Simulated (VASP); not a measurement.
**Interfaces in NbC/WSe2/NbC**

Aim: relax the stack and read the potential and the states layer by layer.

Calculated with VASP 6.6.1; PBE, no spin polarisation; plane waves and PAW (Nb_pv, C, Se, W).

### Step 1. The starting structure

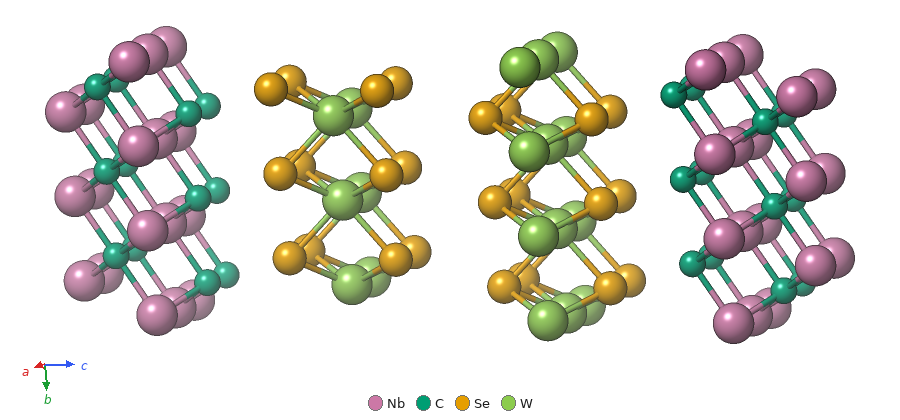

The starting structure, seen from the side, with the c axis across the page (niobium pink, carbon teal, selenium orange, tungsten green). 2×3×1 cells are drawn. Bonds to atoms that aren't drawn are left out. Some periodic images of atoms are drawn too.

The cell holds 14 atoms: 4 Nb, 4 C, 4 Se and 2 W. Its edges and angles: a = 3.182 Å, b = 3.182 Å, c = 39.454 Å, α = 90.0°, β = 90.0°, γ = 120.0°. It derives from  (NbC/WSe2/NbC). Vacuum lies along c.

Coordinates:

```cif
data_structure
_symmetry_space_group_name_H-M 'P 1'
_symmetry_Int_Tables_number 1
_cell_length_a 3.1820
_cell_length_b 3.1820
_cell_length_c 39.4542
_cell_angle_alpha 90.000
_cell_angle_beta 90.000
_cell_angle_gamma 120.000
_cell_volume 345.96
loop_
_atom_site_label
_atom_site_type_symbol
_atom_site_fract_x
_atom_site_fract_y
_atom_site_fract_z
_atom_site_occupancy
Nb1 Nb 0.33333 0.66667 0.20277 1
Nb2 Nb 0.00000 0.00000 0.26862 1
Nb3 Nb 0.00000 0.00000 0.73138 1
Nb4 Nb 0.66667 0.33333 0.79723 1
C5 C 0.66667 0.33333 0.23569 1
C6 C 0.33333 0.66667 0.30154 1
C7 C 0.66667 0.33333 0.69846 1
C8 C 0.33333 0.66667 0.76431 1
Se9 Se 0.66667 0.33333 0.37504 1
Se10 Se 0.66667 0.33333 0.46021 1
Se11 Se 0.33333 0.66667 0.53979 1
Se12 Se 0.33333 0.66667 0.62496 1
W13 W 0.33333 0.66667 0.41763 1
W14 W 0.00000 0.00000 0.58237 1
```

### Step 2. Surface relaxation

All atoms relax at the fixed cell.

File INCAR:

```
SYSTEM = Nb2WC2Se2
PREC = Normal
ENCUT = 400
EDIFF = 1E-05
NELM = 120
ISMEAR = -1
SIGMA = 0.1
LREAL = Auto
ALGO = Fast
GGA = PE
NBANDS = 62
LORBIT = 11
LWAVE = .FALSE.
LCHARG = .FALSE.
KPAR = 4
IBRION = 2
NSW = 60
ISIF = 2
EDIFFG = -0.03
POTIM = 0.4
MAXMIX = 40
IDIPOL = 3
LDIPOL = .TRUE.
DIPOL = 0.5 0.5 0.5
```

File POSCAR:

```
Nb2WC2Se2
1.0
    3.1820000000      0.0000000000      0.0000000000
   -1.5910000000      2.7556928348      0.0000000000
    0.0000000000      0.0000000000     39.4541952248
Nb C Se W
4 4 4 2
Direct
    0.3333333300      0.6666666700      0.2027667769
    0.0000000000      0.0000000000      0.2686169370
    0.0000000000      0.0000000000      0.7313830630
    0.6666666700      0.3333333300      0.7972332231
    0.6666666700      0.3333333300      0.2356918570
    0.3333333300      0.6666666700      0.3015420171
    0.6666666700      0.3333333300      0.6984579829
    0.3333333300      0.6666666700      0.7643081430
    0.6666666700      0.3333333300      0.3750449737
    0.6666666700      0.3333333300      0.4602070200
    0.3333333300      0.6666666700      0.5397929800
    0.3333333300      0.6666666700      0.6249550263
    0.3333333300      0.6666666700      0.4176259969
    0.0000000000      0.0000000000      0.5823740031
```

File KPOINTS:

```
Automatic mesh
0
Gamma
9 9 1
0 0 0
```

The projector-augmented-wave data sets are Nb_pv, C, Se and W (PBE family, release 64).

Started as:

```bash
mpirun -np 4 vasp_std
```

Log:

```text
[banner, memory and clock lines left out]
running    4 mpi-ranks, on    1 nodes
 distrk:  each k-point on    1 cores,    4 groups
 distr:  one band on    1 cores,    1 groups

 POSCAR found type information on POSCAR NbC SeW
 POSCAR found :  4 types and      14 ions
 LDA part: xc-table for (Slater+PW92), standard interpolation
 POSCAR, INCAR and KPOINTS ok, starting setup
 FFT: planning ... GRIDC
 FFT: planning ... GRID_SOFT
 FFT: planning ... GRID
 WAVECAR not read
 entering main loop
       N       E                     dE             d eps       ncg     rms          rms(c)
DAV:   1     0.850065375488E+03    0.85007E+03   -0.38398E+04  1680   0.115E+03
DAV:   2    -0.244334982309E+02   -0.87450E+03   -0.83925E+03  1908   0.500E+02
DAV:   3    -0.126011740096E+03   -0.10158E+03   -0.95528E+02  2464   0.146E+02
DAV:   4    -0.132619860618E+03   -0.66081E+01   -0.63089E+01  2408   0.393E+01
DAV:   5    -0.132932167696E+03   -0.31231E+00   -0.30829E+00  2488   0.802E+00    0.613E+01
RMM:   6    -0.159033557292E+03   -0.26101E+02   -0.13523E+02  2148   0.394E+01    0.309E+01
RMM:   7    -0.352938968990E+03   -0.19391E+03   -0.21759E+02  2237   0.655E+01    0.439E+01
RMM:   8    -0.982386914237E+03   -0.62945E+03   -0.29583E+02  2445   0.116E+02    0.832E+01
RMM:   9    -0.431263417508E+03    0.55112E+03   -0.10566E+02  2177   0.427E+01    0.458E+01
RMM:  10    -0.305011430276E+03    0.12625E+03   -0.13361E+02  2168   0.413E+01    0.379E+01
RMM:  11    -0.148508721536E+03    0.15650E+03   -0.20835E+01  1972   0.161E+01    0.264E+01
RMM:  12    -0.138528870783E+03    0.99799E+01   -0.18945E+01  2028   0.127E+01    0.185E+01
RMM:  13    -0.120472081197E+03    0.18057E+02   -0.10350E+01  2057   0.107E+01    0.114E+01
RMM:  14    -0.120523661289E+03   -0.51580E-01   -0.78058E+00  2054   0.706E+00    0.995E+00
RMM:  15    -0.115193902390E+03    0.53298E+01   -0.22540E+00  2040   0.457E+00    0.612E+00
RMM:  16    -0.114847123432E+03    0.34678E+00   -0.70845E-01  2246   0.218E+00    0.538E+00
RMM:  17    -0.115251114605E+03   -0.40399E+00   -0.18792E-01  2002   0.128E+00    0.613E+00
RMM:  18    -0.114600779090E+03    0.65034E+00   -0.64289E-01  2124   0.228E+00    0.373E+00
RMM:  19    -0.114543398113E+03    0.57381E-01   -0.73536E-01  2156   0.234E+00    0.370E+00
RMM:  20    -0.114254952072E+03    0.28845E+00   -0.17859E-01  2046   0.132E+00    0.217E+00
RMM:  21    -0.114276475316E+03   -0.21523E-01   -0.13706E-01  2011   0.122E+00    0.256E+00
RMM:  22    -0.114163166208E+03    0.11331E+00   -0.25135E-01  2097   0.136E+00    0.148E+00
RMM:  23    -0.114168276422E+03   -0.51102E-02   -0.86989E-02  2108   0.815E-01    0.141E+00
RMM:  24    -0.114165852218E+03    0.24242E-02   -0.29626E-02  2275   0.444E-01    0.118E+00
RMM:  25    -0.114143183344E+03    0.22669E-01   -0.31589E-02  2028   0.645E-01    0.691E-01
RMM:  26    -0.114131279583E+03    0.11904E-01   -0.23153E-02  2059   0.463E-01    0.459E-01
RMM:  27    -0.114134442413E+03   -0.31628E-02   -0.89482E-03  2149   0.228E-01    0.541E-01
RMM:  28    -0.114128848932E+03    0.55935E-02   -0.34795E-03  1937   0.143E-01    0.427E-01
RMM:  29    -0.114124167347E+03    0.46816E-02   -0.98598E-03  2143   0.210E-01    0.288E-01
RMM:  30    -0.114126889648E+03   -0.27223E-02   -0.20820E-03  1832   0.134E-01    0.342E-01
RMM:  31    -0.114125076645E+03    0.18130E-02   -0.36693E-03  2165   0.164E-01    0.280E-01
RMM:  32    -0.114124555386E+03    0.52126E-03   -0.14464E-03  2036   0.992E-02    0.236E-01
RMM:  33    -0.114124459977E+03    0.95409E-04   -0.56874E-04  1817   0.664E-02    0.227E-01
RMM:  34    -0.114123704264E+03    0.75571E-03   -0.29947E-04  1624   0.535E-02    0.185E-01
RMM:  35    -0.114123095792E+03    0.60847E-03   -0.20373E-04  1553   0.403E-02    0.140E-01
RMM:  36    -0.114122659162E+03    0.43663E-03   -0.10474E-04  1472   0.414E-02    0.107E-01
RMM:  37    -0.114122567472E+03    0.91691E-04   -0.40167E-05  1178   0.241E-02    0.978E-02
RMM:  38    -0.114122465874E+03    0.10160E-03   -0.24420E-05  1050   0.245E-02    0.859E-02
RMM:  39    -0.114122340222E+03    0.12565E-03   -0.44180E-05  1219   0.239E-02    0.665E-02
RMM:  40    -0.114122253689E+03    0.86533E-04   -0.81964E-05  1466   0.311E-02    0.401E-02
RMM:  41    -0.114122246394E+03    0.72943E-05   -0.24908E-05  1082   0.236E-02
   1 F= -.11412225E+03 E0= -.11399494E+03  d E =-.114122E+03
 curvature:   0.00 expect dE= 0.000E+00 dE for cont linesearch  0.000E+00
 trial: gam= 0.00000 g(F)=  0.167E+01 g(S)=  0.000E+00 ort = 0.000E+00 (trialstep = 0.100E+01)
 search vector abs. value=  0.167E+01
 bond charge predicted
       N       E                     dE             d eps       ncg     rms          rms(c)
DAV:   1    -0.113397585702E+03    0.72467E+00   -0.15699E+02  1664   0.815E+01    0.622E+00
RMM:   2    -0.123267500943E+03   -0.98699E+01   -0.24828E+01  2113   0.220E+01    0.135E+01
RMM:   3    -0.117602414470E+03    0.56651E+01   -0.54077E+00  2030   0.104E+01    0.794E+00
RMM:   4    -0.116964735448E+03    0.63768E+00   -0.26509E+00  2012   0.634E+00    0.618E+00
RMM:   5    -0.116522819455E+03    0.44192E+00   -0.78478E-01  2030   0.311E+00    0.552E+00
RMM:   6    -0.115426304809E+03    0.10965E+01   -0.22360E-01  2139   0.161E+00    0.258E+00
RMM:   7    -0.115443350078E+03   -0.17045E-01   -0.66407E-02  2092   0.858E-01    0.266E+00
RMM:   8    -0.115396979055E+03    0.46371E-01   -0.17125E-01  2118   0.163E+00    0.188E+00
RMM:   9    -0.115388837685E+03    0.81414E-02   -0.22760E-01  2182   0.137E+00    0.176E+00
RMM:  10    -0.115361487540E+03    0.27350E-01   -0.37573E-02  1963   0.739E-01    0.123E+00
RMM:  11    -0.115343717959E+03    0.17770E-01   -0.16794E-02  2038   0.429E-01    0.750E-01
RMM:  12    -0.115328496428E+03    0.15222E-01   -0.13280E-02  1969   0.413E-01    0.512E-01
RMM:  13    -0.115322909910E+03    0.55865E-02   -0.79346E-03  2005   0.256E-01    0.367E-01
RMM:  14    -0.115321218810E+03    0.16911E-02   -0.25702E-03  2111   0.145E-01    0.284E-01
RMM:  15    -0.115320675910E+03    0.54290E-03   -0.21418E-03  1970   0.135E-01    0.179E-01
RMM:  16    -0.115320812666E+03   -0.13676E-03   -0.12724E-03  1964   0.103E-01    0.884E-02
RMM:  17    -0.115320600030E+03    0.21264E-03   -0.64641E-04  1836   0.780E-02    0.572E-02
RMM:  18    -0.115320583469E+03    0.16561E-04   -0.22763E-04  1514   0.496E-02    0.376E-02
RMM:  19    -0.115320618146E+03   -0.34677E-04   -0.11475E-04  1372   0.392E-02    0.321E-02
RMM:  20    -0.115320611683E+03    0.64629E-05   -0.47649E-05  1184   0.276E-02
   2 F= -.11532061E+03 E0= -.11520763E+03  d E =-.119837E+01
[... from here on, the cycles between the ionic steps are left out ...]
   3 F= -.11553007E+03 E0= -.11542804E+03  d E =-.140783E+01
   4 F= -.11553105E+03 E0= -.11542981E+03  d E =-.140881E+01
   5 F= -.11558129E+03 E0= -.11549339E+03  d E =-.502410E-01
   6 F= -.11558285E+03 E0= -.11549311E+03  d E =-.517919E-01
   7 F= -.11558612E+03 E0= -.11549650E+03  d E =-.327251E-02
   8 F= -.11558627E+03 E0= -.11549669E+03  d E =-.342744E-02
   9 F= -.11558894E+03 E0= -.11549878E+03  d E =-.267167E-02
  10 F= -.11558929E+03 E0= -.11549893E+03  d E =-.302171E-02
  11 F= -.11559169E+03 E0= -.11550095E+03  d E =-.239595E-02
  12 F= -.11559399E+03 E0= -.11550248E+03  d E =-.469110E-02
  13 F= -.11559535E+03 E0= -.11550372E+03  d E =-.136212E-02
  14 F= -.11559867E+03 E0= -.11550685E+03  d E =-.468809E-02
  15 F= -.11560091E+03 E0= -.11550867E+03  d E =-.692384E-02
  16 F= -.11560232E+03 E0= -.11551002E+03  d E =-.140796E-02
  17 F= -.11560600E+03 E0= -.11551348E+03  d E =-.508649E-02
  18 F= -.11561179E+03 E0= -.11551903E+03  d E =-.108759E-01
  19 F= -.11561780E+03 E0= -.11552502E+03  d E =-.601564E-02
  20 F= -.11562213E+03 E0= -.11552935E+03  d E =-.103442E-01
  21 F= -.11562251E+03 E0= -.11552980E+03  d E =-.107271E-01
  22 F= -.11562768E+03 E0= -.11553525E+03  d E =-.516391E-02
  23 F= -.11562983E+03 E0= -.11553771E+03  d E =-.731464E-02
  24 F= -.11562994E+03 E0= -.11553794E+03  d E =-.742317E-02
  25 F= -.11563127E+03 E0= -.11553938E+03  d E =-.133327E-02
  26 F= -.11563142E+03 E0= -.11553957E+03  d E =-.148219E-02
  27 F= -.11563144E+03 E0= -.11553957E+03  d E =-.150004E-02
  28 F= -.11563179E+03 E0= -.11553987E+03  d E =-.349831E-03
 trial-energy change:   -0.000350  1 .order   -0.000357   -0.000565   -0.000149
 step:   0.9568(harm=  0.9568)  dis= 0.00362  next Energy=  -115.631820 (dE=-0.384E-03)
 bond charge predicted
       N       E                     dE             d eps       ncg     rms          rms(c)
DAV:   1    -0.115631806619E+03   -0.15015E-04   -0.33351E-03  1824   0.289E-01    0.682E-02
RMM:   2    -0.115631830973E+03   -0.24354E-04   -0.27175E-04  1847   0.882E-02    0.714E-02
RMM:   3    -0.115631846526E+03   -0.15553E-04   -0.76017E-05  1313   0.366E-02    0.749E-02
RMM:   4    -0.115631852574E+03   -0.60483E-05   -0.17961E-05   949   0.363E-02
  29 F= -.11563185E+03 E0= -.11553987E+03  d E =-.416458E-03
 curvature:  -0.57 expect dE=-0.408E-04 dE for cont linesearch -0.112E-06
 trial: gam= 0.06792 g(F)=  0.710E-04 g(S)=  0.000E+00 ort = 0.137E-04 (trialstep = 0.754E+00)
 search vector abs. value=  0.773E-04
 reached required accuracy - stopping structural energy minimisation
```

Wall time 11 min (4 MPI ranks of Intel Xeon Platinum 8488C (Sapphire Rapids), shared host); peak memory 1.2 GiB; 41 min of CPU time.

The logs omit lines about the potential files and the build; timing stands in the text.

(Continued in part 2 of 3.)

[Lines on the potential files, build, host, timing and source positions are cut from VASP's logs without a mark.]

[Logs are printed without paths, hosts, clocks, repeated set-up lines and the standing remarks that a program may print on its own settings, such as how far it seeks lower states.]

[Hosts, paths, dates, database ids (printed as entryN), source tags and the programs' standing remarks are cut or masked in the printed files.]

[Runs that stopped without an error message from VASP are left out.]

[In band tables of VASP the shares of atoms and orbitals are scaled to a sum of 1 inside the atoms' spheres.]
